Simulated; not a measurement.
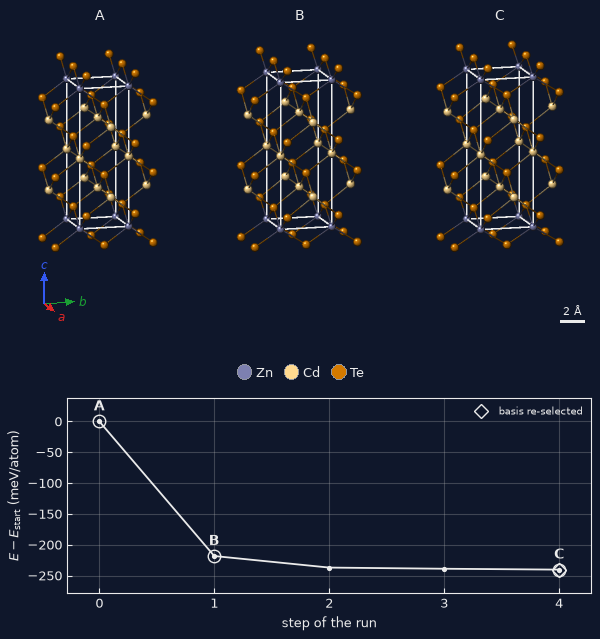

Frames of a relaxation of solid ZnCd3Te4 (a generated structure, set up in P-4m2) (coarse preliminary run), marked on the history of the run. A ball-and-stick model of the cell of the calculation, seen slightly off an axis.

Theory: DFT PBE, scalar-relativistic, plane waves, PAW. Settings: plane-wave cutoff 420 eV; k-point mesh 4 × 4 × 2; occupations gaussian; smearing width 0.1 eV; no spin polarisation; cell and atoms relaxed; force threshold 0.04 eV/Å; at most 70 steps.

What happens along the run?

Answer. The largest moves relative to the cell, 0.19 Å, are those of Te atoms. By element the largest moves are Te 0.19 Å, Cd 0.12 Å. Zn stays in place. Cell: a = b 4.300 → 4.604 Å (+7.1 %), c 12.163 → 12.988 Å (+6.8 %). Volume +22.4 %. Near-neighbour distances that change, for instance: Cd–Te 2.633 → 2.857 Å, Te–Zn 2.633 → 2.711 Å. Among the angles between lasting bonds that change: Zn–Te–Zn 109.5° → 116.2°, Te–Zn–Te 109.5° → 116.2°, Te–Zn–Te 109.5° → 106.2°. The space group stays P-4m2 (No. 115). Over 3 accepted moves (4 points after the start) the energy falls by 240 meV per atom. Largest force component: 1.5 eV/Å at the start, 0.027 eV/Å at the end. The pressure goes from 12.94 to 0.12 GPa. The SCF was repeated once at an unchanged geometry on a basis and grid sized afresh for the cell, which shifted the energy by 1.4 meV per atom at most. From step 0 to 1: Te atoms move most (0.15 Å), volume +15.1 %, energy −218 meV per atom. From step 1 to 4: Cd atoms move most (0.08 Å), volume +6.3 %, energy −22.0 meV per atom.

```csv
step,"E − E(0), meV/atom","largest force component, eV/Å","pressure, GPa","volume, Å³/atom",note
0,0.00,1.5149,12.94,28.115,
1,-218.25,0.2759,2.85,32.368,
2,-236.98,0.1262,0.67,33.953,
3,-238.87,0.0284,0.10,34.416,
4,-240.29,0.0272,0.12,34.416,"same geometry, new basis"
```

Run time: the PBE cell relaxation behind this (8 atoms in its input) took 2 min of wall time on one thread of Intel Xeon at 2.7 GHz, with a peak memory of 0.62 GiB. Command: `dft run input.yaml --threads 1 --pin off --max-ram 2560MiB --backend cpu --events-out ev --progress --plain --runs-dir out`. The host was shared, and the program was a development build.
